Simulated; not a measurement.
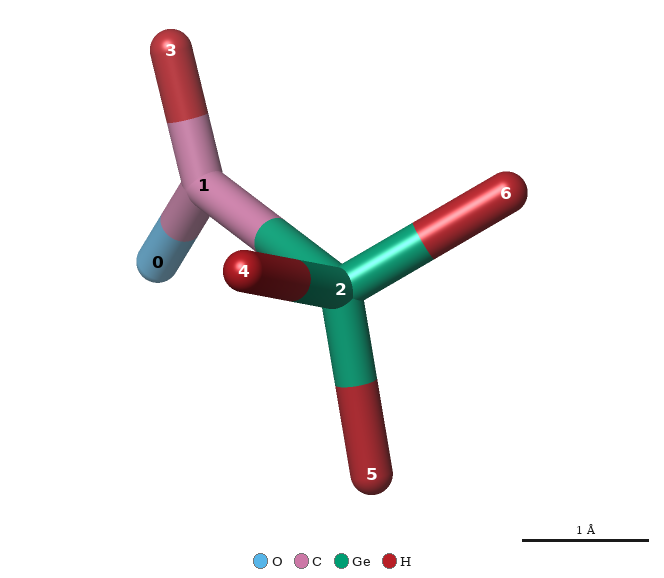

The picture shows the input geometry. Atoms are numbered from 0, in the order of the input.

The calculation was set up as follows.

```yaml
crystal:
  periodic: [false, false, false]
  atoms:
    - {symbol: O, position_ang: [-0.832873, -1.539854, 1.165992]}
    - {symbol: C, position_ang: [-0.418791, -1.113873, 0.124826]}
    - {symbol: Ge, position_ang: [0.298983, 0.747911, -0.084807]}
    - {symbol: H, position_ang: [-0.422155, -1.762987, -0.783070]}
    - {symbol: H, position_ang: [-0.532643, 1.472745, -1.156174]}
    - {symbol: H, position_ang: [0.214790, 1.471668, 1.261997]}
    - {symbol: H, position_ang: [1.753888, 0.656291, -0.574363]}
basis:
  gaussian: {orbitals: def2-SVP}
hamiltonian: {xc: {name: BLYP}, dispersion: d4}
md: {timestep: 2 fs, n_steps: 50, ensemble: nvt_nose_hoover, temperature: 300, initial_velocities: maxwell_boltzmann, seed: 218}
```

Command:

```sh
dft run in.yaml --threads 2 --pin off --events-out ev --progress --plain --max-ram 4352MiB
```

Output (its end):

```
mean field -59657.26676415 eV, -2192.3641164348 hartree, gradient 2.1e-5 eV, S^2 0.000000; 1 other end points of the search recorded, 0 dependent functions left out
the calculation of the forces begins
reference -59657.26705969 eV, -2192.3641272956 hartree; 25, 25 occupied and 55, 55 virtual orbitals, 884 factors
md step    50: t =   100.00 fs  T =   219.0 K  F+E_penalty+E_count = -59657.49360759 eV  E_kin = 0.141512 eV  conserved = -59657.40934849 eV  (26 SCF iters, 5 dispersion substeps)
Total energy: -59657.49390313 eV, -2192.3724636381 hartree
Atom 0 at    -0.748018    -1.558863     1.193351 Å, force     0.181708     0.111466     0.207516 eV/Å
Atom 1 at    -0.518133    -1.098070     0.094969 Å, force    -0.878822    -1.018327    -0.990769 eV/Å
Atom 2 at     0.302523     0.751280    -0.085754 Å, force    -0.792257     0.252969    -0.990299 eV/Å
Atom 3 at    -0.832600    -1.754234    -0.853231 Å, force     0.523840     0.850418     0.725864 eV/Å
Atom 4 at    -0.164881     1.536032    -1.455581 Å, force     0.342659    -0.548853     0.967337 eV/Å
Atom 5 at    -0.212247     1.463614     1.188365 Å, force     0.218030     0.167929    -0.008773 eV/Å
Atom 6 at     1.805408     0.462977    -0.141394 Å, force     0.404842     0.184397     0.089125 eV/Å
Dipole moment:     0.105957     0.190960    -0.288359 e Å
```

The run converged.

Time and hardware: the run behind this (7 atoms in its input) took 55 s on 2 threads of Intel Xeon Platinum 8259CL. The host was shared with other jobs. The program was a development build.
